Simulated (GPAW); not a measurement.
## SnSe2 (1T monolayer): sheet polarisability

Aim: the sheet polarisability of SnSe2 (1T monolayer), with and without local fields.

Program: GPAW 26.7.0. Level of theory: LDA and many-body steps on it, plane waves. Results are calculated unless marked as measured.

## Step 1: The starting structure

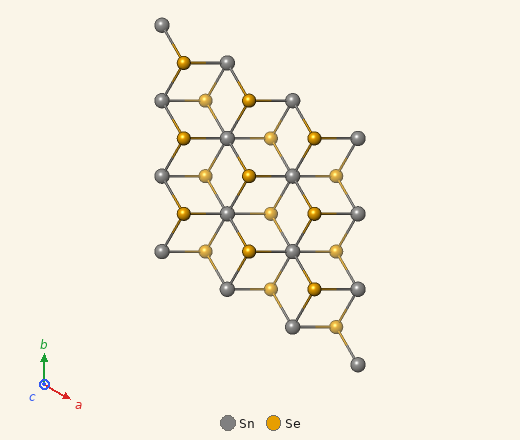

The starting structure, seen from above (tin grey, selenium orange). 3×3×1 cells are drawn. Some periodic images of atoms are drawn too.

The cell holds 3 atoms: 1 Sn and 2 Se. Its edges and angles: a = 3.767 Å, b = 3.767 Å, c = 14.100 Å, α = 90.0°, β = 90.0°, γ = 120.0°. Vacuum lies along c.

Structure file:

```
Sn Se
1.0
     3.76664    0.00000    0.00000
    -1.88332    3.26201    0.00000
     0.00000    0.00000   14.10000
Sn Se
1 2
Direct
  0.00000 0.00000 0.50000
  0.33333 0.66667 0.61188
  0.66667 0.33333 0.38812
```

The structure was relaxed with LDA. The runs that relaxed it are not among those shown.

## Step 2: Empty states on the mesh, 15×15×1 mesh, 230 bands

This step: GPAW 26.7.0; DFT, LDA, plane waves, PAW.

The sums over transitions need many empty states on a uniform mesh; this step solves for them.

Contents of run.py:

```python
import json
import numpy as np
from gpaw.mpi import world
from gpaw import GPAW

calc = GPAW('gs.gpw').fixed_density(kpts={'size': (15, 15, 1), 'gamma': True},
    nbands=268,
    convergence={'bands': 230},
    txt='nscf.txt')
calc.write('full.gpw', mode='all')
res = {}
kpts = calc.get_ibz_k_points()
res['kpts'] = kpts
res['eigenvalues'] = [calc.get_eigenvalues(kpt=k) for k in range(len(kpts))]
res['n_electrons'] = calc.get_number_of_electrons()

if world.rank == 0:
    with open('result.json', 'w') as f:
        json.dump(res, f, default=lambda x: x.tolist())
```

Command:

```
$ mpirun -n 4 gpaw python run.py
```

Numbers of over 12 decimals in the logs are rounded to 6 here.

What it wrote:

```text
Diagonalizing LCAO Hamiltonian
Converting LCAO to pw mode
convergence criteria:
- Maximum integral of absolute [eigenst]ate change: 4e-08 eV^2 / valence electron
maximum number of iterations: 100

SCF iterations
|iter     |     time |      energy | eigst |  dens |
|iter:   1|  |             | +4.40 |       |
|iter:   2|  |             | +3.22 |       |
|iter:   3|  |             | +2.12 |       |
[...]
|iter:  15|  |             | -6.95 |       |
|iter:  16|  |             | -7.35 |       |
|iter:  17|  |             | -7.74c|       |
SCF steps: 17
  __  _  _
 | _ |_)|_||  |
 |__||  | ||/\| - 26.7.0

Input parameters:
  mode=PW(ecut=450.000000),
  convergence={'bands': 230},
  gpts=array([20, 20, 70]),
  kpts=MonkhorstPack(size=(15, 15, 1), gamma=True),
  maxiter=100,
  nbands=268,
  occupations=Occupations(name='fermi-dirac', width=0.001, fixmagmom=False),
  parallel={},
  xc=XC(name='LDA')
# Writing to full.gpw (mode='all')
  [... matrices ...]

timing:  # [seconds]
  Total: 0.133  # ━━━━━━━━━━━━━━━━━━━━━━━━━━━━━━━━━━━━━━━━━━━━━━━━━━━━━━━━━━━
```

Wall time 4.5 min (4 MPI ranks of Arm Neoverse V1, shared host); peak memory 1.4 GiB.

This step gave:

| Item | Value |
| --- | --- |
| gap | 0.7114 eV |
| k of the valence top | 0.1333, 0, 0 |
| k of the conduction bottom | 0.4667, 0, 0 |
| least direct gap | 1.086 eV |
| k points computed | 27 |
| lowest point of the top converged band, above the valence top | 64.1704 eV |

On this mesh the gap is 0.711 eV.

## Step 3: RPA response

The response function is computed on a frequency grid, with local fields up to the given cutoff.

This step: linear response, RPA, on LDA, plane waves, PAW.

Contents of run.py:

```python
import json
import numpy as np
from gpaw.mpi import world
from gpaw.response.df import DielectricFunction

df = DielectricFunction('full.gpw',
    ecut=50,
    nbands=230,
    eta=0.2,
    frequencies={'type': 'nonlinear', 'domega0': 0.05, 'omega2': 10.0},
    intraband=False,
    truncation='2D',
    txt='df.txt')
res = {'optical': {}, 'eels': []}
for d in 'x':
    y0, y = df.get_polarizability(direction=d, xc='RPA', filename=None)
    res['optical'][d] = [y0.real, y0.imag, y.real, y.imag]
res['w'] = df.get_frequencies()
for q_c in [[0.0666666667, 0, 0], [0.2, 0, 0], [0.4666666667, 0, 0], [0.8, 0, 0], [1.2, 0, 0]]:
    res['eels'].append(df.get_eels_spectrum(q_c=q_c, xc='RPA', filename=None))

if world.rank == 0:
    with open('result.json', 'w') as f:
        json.dump(res, f, default=lambda x: x.tolist())
```

Command:

```
$ mpirun -n 4 gpaw python run.py
```

What it wrote:

```text
Using integrator: PointIntegrator
NonLinearFrequencyDescriptor(from 0.000 to 89.204 eV, 381 points)
Nonperiodic BCs:  [False False  True]
Using integrator: PointIntegrator
NonLinearFrequencyDescriptor(from 0.000 to 89.204 eV, 381 points)
Nonperiodic BCs:  [False False  True]

Calculating chi0 body with:
    Ground state adapter containing:
    Number of spins: 1
    Number of kpoints: 225
    Number of irreducible kpoints: 27
    Number of completely occupied states: 13
    Number of partially occupied states: 13
    Occupied states memory: 5.55419921875 M / cpu

    Linear response parametrization:
    q_c: [0.0, 0.0, 0.0]
    Number of frequency points: 381
    Planewave cutoff: 50.0
    Number of bands: 230
    Number of planewaves: 137
    Broadening (eta): 0.2
    comm.size: 4
    kncomm.size: 4
    blockcomm.size: 1

    Memory estimate of potentially large arrays:
        chi0_wGG: 109.115433 M / cpu
Integrating chi0 body.

Symmetries of q_c:
    Direct symmetries (Uq -> q): 12
    Indirect symmetries (TUq -> q): 0
In total 12 allowed symmetries.

  [... matrices ...]
27 groups of equivalent kpoints. 88.0% reduction.

Integral kind: spectral function

Calculating chi0 optical extensions with:
    Ground state adapter containing:
    Number of spins: 1
    Number of kpoints: 225
    Number of irreducible kpoints: 27
    Number of completely occupied states: 13
    Number of partially occupied states: 13
    Occupied states memory: 5.55419921875 M / cpu

    Linear response parametrization:
    Number of frequency points: 381
    Planewave cutoff: 50.0
    Number of bands: 230
    Number of planewaves: 137
    Broadening (eta): 0.2
Integrating chi0 head and wings.

Symmetries of q_c:
    Direct symmetries (Uq -> q): 12
    Indirect symmetries (TUq -> q): 0
In total 12 allowed symmetries.

  [... matrices ...]
27 groups of equivalent kpoints. 88.0% reduction.

Integral kind: spectral function wings

Calculating chi0 body with:
    Ground state adapter containing:
    Number of spins: 1
    Number of kpoints: 225
    Number of irreducible kpoints: 27
    Number of completely occupied states: 13
    Number of partially occupied states: 13
    Occupied states memory: 5.55419921875 M / cpu

    Linear response parametrization:
    q_c: [0.0666666667, 0.0, 0.0]
    Number of frequency points: 381
    Planewave cutoff: 50.0
    Number of bands: 230
    Number of planewaves: 135
    Broadening (eta): 0.2
    comm.size: 4
    kncomm.size: 4
    blockcomm.size: 1

    Memory estimate of potentially large arrays:
        chi0_wGG: 105.952835 M / cpu
Integrating chi0 body.

Symmetries of q_c:
    Direct symmetries (Uq -> q): 2
    Indirect symmetries (TUq -> q): 0
In total 2 allowed symmetries.

  [... matrices ...]
120 groups of equivalent kpoints. 46.666667% reduction.

Integral kind: spectral function

[... 4 further calls ...]
```

Run time: 3.1 min. Hardware: 4 MPI ranks; peak memory 2.6 GiB; 12 min of CPU time.

This step gave:

| Property | Result |
| --- | --- |
| static polarisability of the sheet (Å) | 4.858 |
| the same without local fields | 5.462 |

The static value is 4.86.

The Im polarisability of the sheet has structure finer than the step of the table below, so its rows give means over 5 eV, whole bins alone (the curve runs from 0 to 39.8 eV). Peaks (eV: height): xx, no local fields 3.6: 8.64, 4.4: 8.06; xx, local fields 3.6: 7.53, 4.4: 7.17.

RPA, broadening 0.2 eV. The Im polarisability of the sheet by photon energy; means over each step:

| photon energy (eV) | xx, no local fields (Å) | xx, local fields (Å) |
| --- | --- | --- |
| 5 | 5.18 | 4.61 |
| 10 | 1.24 | 1.08 |
| 15 | 0.318 | 0.324 |
| 20 | 0.111 | 0.145 |
| 25 | 0.0967 | 0.124 |
| 30 | 0.0482 | 0.0799 |
| 35 | 0.0332 | 0.0496 |

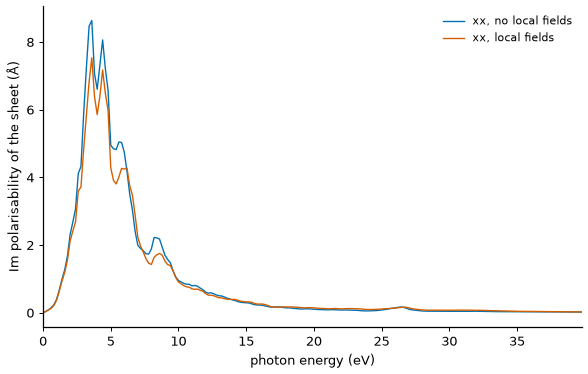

Im polarisability of the sheet, plotted against photon energy.

## Step 4: RPA response, local-field cutoff (15×15×1 mesh, 230 bands, screening to 100 eV, broadening 0.2 eV)

Edit run.py of step 3 so:

```diff
@@ -6,3 +6,3 @@
 df = DielectricFunction('full.gpw',
-    ecut=50,
+    ecut=100,
     nbands=230,
@@ -18,3 +18,3 @@
 res['w'] = df.get_frequencies()
-for q_c in [[0.0666666667, 0, 0], [0.2, 0, 0], [0.4666666667, 0, 0], [0.8, 0, 0], [1.2, 0, 0]]:
+for q_c in [[0.4666666667, 0, 0]]:
     res['eels'].append(df.get_eels_spectrum(q_c=q_c, xc='RPA', filename=None))
```

Command:

```
$ mpirun -n 4 gpaw python run.py
```

What it wrote:

```text
Using integrator: PointIntegrator
NonLinearFrequencyDescriptor(from 0.000 to 89.204 eV, 381 points)
Nonperiodic BCs:  [False False  True]
Using integrator: PointIntegrator
NonLinearFrequencyDescriptor(from 0.000 to 89.204 eV, 381 points)
Nonperiodic BCs:  [False False  True]

Calculating chi0 body with:
    Ground state adapter containing:
    Number of spins: 1
    Number of kpoints: 225
    Number of irreducible kpoints: 27
    Number of completely occupied states: 13
    Number of partially occupied states: 13
    Occupied states memory: 5.55419921875 M / cpu

    Linear response parametrization:
    q_c: [0.0, 0.0, 0.0]
    Number of frequency points: 381
    Planewave cutoff: 100.0
    Number of bands: 230
    Number of planewaves: 377
    Broadening (eta): 0.2
    comm.size: 4
    kncomm.size: 4
    blockcomm.size: 1

    Memory estimate of potentially large arrays:
        chi0_wGG: 826.280960 M / cpu
Integrating chi0 body.

Symmetries of q_c:
    Direct symmetries (Uq -> q): 12
    Indirect symmetries (TUq -> q): 0
In total 12 allowed symmetries.

  [... matrices ...]
27 groups of equivalent kpoints. 88.0% reduction.

Integral kind: spectral function

Calculating chi0 optical extensions with:
    Ground state adapter containing:
    Number of spins: 1
    Number of kpoints: 225
    Number of irreducible kpoints: 27
    Number of completely occupied states: 13
    Number of partially occupied states: 13
    Occupied states memory: 5.55419921875 M / cpu

    Linear response parametrization:
    Number of frequency points: 381
    Planewave cutoff: 100.0
    Number of bands: 230
    Number of planewaves: 377
    Broadening (eta): 0.2
Integrating chi0 head and wings.

Symmetries of q_c:
    Direct symmetries (Uq -> q): 12
    Indirect symmetries (TUq -> q): 0
In total 12 allowed symmetries.

  [... matrices ...]
27 groups of equivalent kpoints. 88.0% reduction.

Integral kind: spectral function wings

Calculating chi0 body with:
    Ground state adapter containing:
    Number of spins: 1
    Number of kpoints: 225
    Number of irreducible kpoints: 27
    Number of completely occupied states: 13
    Number of partially occupied states: 13
    Occupied states memory: 5.55419921875 M / cpu

    Linear response parametrization:
    q_c: [0.4666666667, 0.0, 0.0]
    Number of frequency points: 381
    Planewave cutoff: 100.0
    Number of bands: 230
    Number of planewaves: 396
    Broadening (eta): 0.2
    comm.size: 4
    kncomm.size: 4
    blockcomm.size: 1

    Memory estimate of potentially large arrays:
        chi0_wGG: 911.665283203125 M / cpu
Integrating chi0 body.

Symmetries of q_c:
    Direct symmetries (Uq -> q): 2
    Indirect symmetries (TUq -> q): 0
In total 2 allowed symmetries.

  [... matrices ...]
120 groups of equivalent kpoints. 46.666667% reduction.

Integral kind: spectral function
```

Wall time 1.7 min (4 MPI ranks); peak memory 11 GiB; 6.7 min of CPU time.

This step gave:

| Property | Result |
| --- | --- |
| static polarisability of the sheet (Å) | 4.774 |
| the same without local fields | 5.462 |

The static value is 4.77.

## Step 5: RPA response, fewer bands (15×15×1 mesh, 18 bands, screening to 50 eV, broadening 0.2 eV)

Edit run.py of step 4 so:

```diff
@@ -6,4 +6,4 @@
 df = DielectricFunction('full.gpw',
-    ecut=100,
-    nbands=230,
+    ecut=50,
+    nbands=18,
     eta=0.2,
@@ -18,3 +18,3 @@
 res['w'] = df.get_frequencies()
-for q_c in [[0.4666666667, 0, 0]]:
+for q_c in []:
     res['eels'].append(df.get_eels_spectrum(q_c=q_c, xc='RPA', filename=None))
```

Command:

```
$ mpirun -n 4 gpaw python run.py
```

What it wrote:

```text
Using integrator: PointIntegrator
NonLinearFrequencyDescriptor(from 0.000 to 29.368 eV, 266 points)
Nonperiodic BCs:  [False False  True]
Using integrator: PointIntegrator
NonLinearFrequencyDescriptor(from 0.000 to 29.368 eV, 266 points)
Nonperiodic BCs:  [False False  True]

Calculating chi0 body with:
    Ground state adapter containing:
    Number of spins: 1
    Number of kpoints: 225
    Number of irreducible kpoints: 27
    Number of completely occupied states: 13
    Number of partially occupied states: 13
    Occupied states memory: 5.55419921875 M / cpu

    Linear response parametrization:
    q_c: [0.0, 0.0, 0.0]
    Number of frequency points: 266
    Planewave cutoff: 50.0
    Number of bands: 18
    Number of planewaves: 137
    Broadening (eta): 0.2
    comm.size: 4
    kncomm.size: 4
    blockcomm.size: 1

    Memory estimate of potentially large arrays:
        chi0_wGG: 76.180328 M / cpu
Integrating chi0 body.

Symmetries of q_c:
    Direct symmetries (Uq -> q): 12
    Indirect symmetries (TUq -> q): 0
In total 12 allowed symmetries.

  [... matrices ...]
27 groups of equivalent kpoints. 88.0% reduction.

Integral kind: spectral function

Calculating chi0 optical extensions with:
    Ground state adapter containing:
    Number of spins: 1
    Number of kpoints: 225
    Number of irreducible kpoints: 27
    Number of completely occupied states: 13
    Number of partially occupied states: 13
    Occupied states memory: 5.55419921875 M / cpu

    Linear response parametrization:
    Number of frequency points: 266
    Planewave cutoff: 50.0
    Number of bands: 18
    Number of planewaves: 137
    Broadening (eta): 0.2
Integrating chi0 head and wings.

Symmetries of q_c:
    Direct symmetries (Uq -> q): 12
    Indirect symmetries (TUq -> q): 0
In total 12 allowed symmetries.

  [... matrices ...]
27 groups of equivalent kpoints. 88.0% reduction.

Integral kind: spectral function wings
```

The job ended after 5.5 s (4 MPI ranks; peak memory 1.9 GiB; 22 s of CPU time).

This step gave:

* static polarisability of the sheet (Å): 4.622
* the same without local fields: 5.127

## Step 6: RPA response, scissors (15×15×1 mesh, 230 bands, screening to 50 eV, broadening 0.2 eV)

Edit run.py of step 5 so:

```diff
@@ -7,3 +7,3 @@
     ecut=50,
-    nbands=18,
+    nbands=230,
     eta=0.2,
@@ -12,2 +12,3 @@
     truncation='2D',
+    eshift=1.5,
     txt='df.txt')
```

Command:

```
$ mpirun -n 4 gpaw python run.py
```

What it wrote:

```text
Using integrator: PointIntegrator
NonLinearFrequencyDescriptor(from 0.000 to 89.204 eV, 381 points)
Nonperiodic BCs:  [False False  True]
Using integrator: PointIntegrator
NonLinearFrequencyDescriptor(from 0.000 to 89.204 eV, 381 points)
Nonperiodic BCs:  [False False  True]

Calculating chi0 body with:
    Ground state adapter containing:
    Number of spins: 1
    Number of kpoints: 225
    Number of irreducible kpoints: 27
    Number of completely occupied states: 13
    Number of partially occupied states: 13
    Occupied states memory: 5.55419921875 M / cpu

[...]
Number of spins: 1
    Number of kpoints: 225
    Number of irreducible kpoints: 27
    Number of completely occupied states: 13
    Number of partially occupied states: 13
    Occupied states memory: 5.55419921875 M / cpu

    Linear response parametrization:
    Number of frequency points: 381
    Planewave cutoff: 50.0
    Number of bands: 230
    Number of planewaves: 137
    Broadening (eta): 0.2
Integrating chi0 head and wings.

Symmetries of q_c:
    Direct symmetries (Uq -> q): 12
    Indirect symmetries (TUq -> q): 0
In total 12 allowed symmetries.

  [... matrices ...]
27 groups of equivalent kpoints. 88.0% reduction.

Integral kind: spectral function wings
```

The job ended after 22 s (4 MPI ranks; peak memory 2.2 GiB; 88 s of CPU time).

This step gave:

* static polarisability of the sheet (Å): 3.535
* the same without local fields: 3.930

The static value is 3.53.

RPA, broadening 0.2 eV. Im polarisability of the sheet against photon energy; read off at these points:

| photon energy (eV) | xx, no local fields (Å) | xx, local fields (Å) |
| --- | --- | --- |
| 0.00 | 0 | 0 |
| 2.50 | 0.473 | 0.443 |
| 5.00 | 8.96 | 7.47 |
| 5.80 | 7.98 | 7.06 |
| 7.50 | 4.71 | 4.35 |
| 10.00 | 2.20 | 1.75 |
| 12.50 | 0.811 | 0.730 |
| 15.00 | 0.449 | 0.418 |
| 17.50 | 0.230 | 0.268 |
| 20.00 | 0.134 | 0.178 |
| 22.50 | 0.0902 | 0.127 |
| 25.00 | 0.0630 | 0.119 |
| 27.50 | 0.147 | 0.146 |
| 30.00 | 0.0491 | 0.0809 |
| 32.50 | 0.0461 | 0.0837 |
| 35.00 | 0.0356 | 0.0619 |
| 37.50 | 0.0326 | 0.0436 |

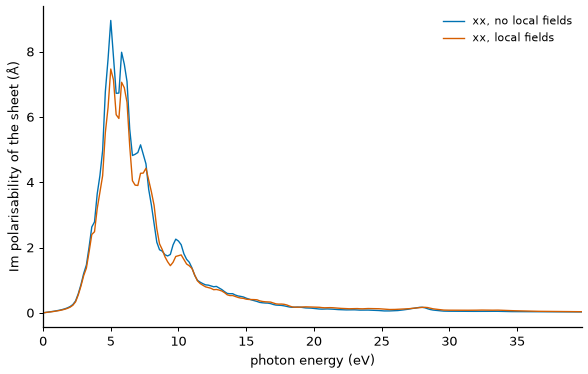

Im polarisability of the sheet against photon energy.

## Step 7: RPA response, unknown integration mode (15×15×1 mesh, 230 bands, screening to 30 eV, broadening 0.2 eV)

Edit run.py of step 6 so:

```diff
@@ -6,3 +6,3 @@
 df = DielectricFunction('full.gpw',
-    ecut=50,
+    ecut=30,
     nbands=230,
@@ -12,3 +12,3 @@
     truncation='2D',
-    eshift=1.5,
+    integrationmode='gaussian',
     txt='df.txt')
```

Command:

```
$ mpirun -n 4 gpaw python run.py
```

What it wrote:

```text

--- the script ended with ---
ValueError: Integration mode "gaussian" not implemented.
```

Elapsed: 12 s, on 4 MPI ranks; peak memory 0.64 GiB.

The run stopped with an error after 12 s.

The program's words: ValueError: Integration mode "gaussian" not implemented.

The fault put into this input: unknown integration mode.

## Step 8: The runs together

Times are wall times on 4 MPI ranks of Arm Neoverse V1, shared host, good to a factor of about two.

The polarisability of a sheet is α = (ε − 1) L / 4π, with L the height of the cell, and does not depend on L.

| run | static polarisability (Å) | without local fields | time |
| --- | --- | --- | --- |
| RPA response | 4.86 | 5.46 | 3.1 min |
| RPA response, local-field cutoff (15×15×1 mesh, 230 bands, screening to 100 eV, broadening 0.2 eV) | 4.77 | 5.46 | 1.7 min |
| RPA response, fewer bands (15×15×1 mesh, 18 bands, screening to 50 eV, broadening 0.2 eV) | 4.62 | 5.13 | 5.5 s |
| RPA response, scissors (15×15×1 mesh, 230 bands, screening to 50 eV, broadening 0.2 eV) | 3.53 | 3.93 | 22 s |

## Step 9: Outcome

```
RPA response                                                                                       : static polarisability (Å) 4.86
RPA response, local-field cutoff (15×15×1 mesh, 230 bands, screening to 100 eV, broadening 0.2 eV) : static polarisability (Å) 4.77
RPA response, fewer bands (15×15×1 mesh, 18 bands, screening to 50 eV, broadening 0.2 eV)          : static polarisability (Å) 4.62
RPA response, scissors (15×15×1 mesh, 230 bands, screening to 50 eV, broadening 0.2 eV)            : static polarisability (Å) 3.53
```

What this shows: In the optical limit the electronic static polarisability (Å) is 4.86, against 5.46 without local fields. RPA response, local-field cutoff (15×15×1 mesh, 230 bands, screening to 100 eV, broadening 0.2 eV): static polarisability (Å) = 4.77. RPA response, fewer bands (15×15×1 mesh, 18 bands, screening to 50 eV, broadening 0.2 eV): static polarisability (Å) = 4.62. RPA response, scissors (15×15×1 mesh, 230 bands, screening to 50 eV, broadening 0.2 eV): static polarisability (Å) = 3.53. ε(0) converges slowly with a Γ-centred mesh, and this one is not shown settled. Unless a shift is named, the levels are those of the density functional, and only a kernel with a long-range part can bind an exciton.

[Paths, hosts, dates, memory and timing lines, banners, echoed tables and standing remarks are left out of the program output.]

[Logs are printed without paths, hosts, clocks, repeated set-up lines and the standing remarks that a program may print on its own settings, such as how far it seeks lower states.]

[Runs of the session that timed out or met a known fault of the program may be left out.]

[Hosts, paths, dates, database ids (printed as entryN), source tags and the programs' standing remarks are cut or masked in the printed files.]
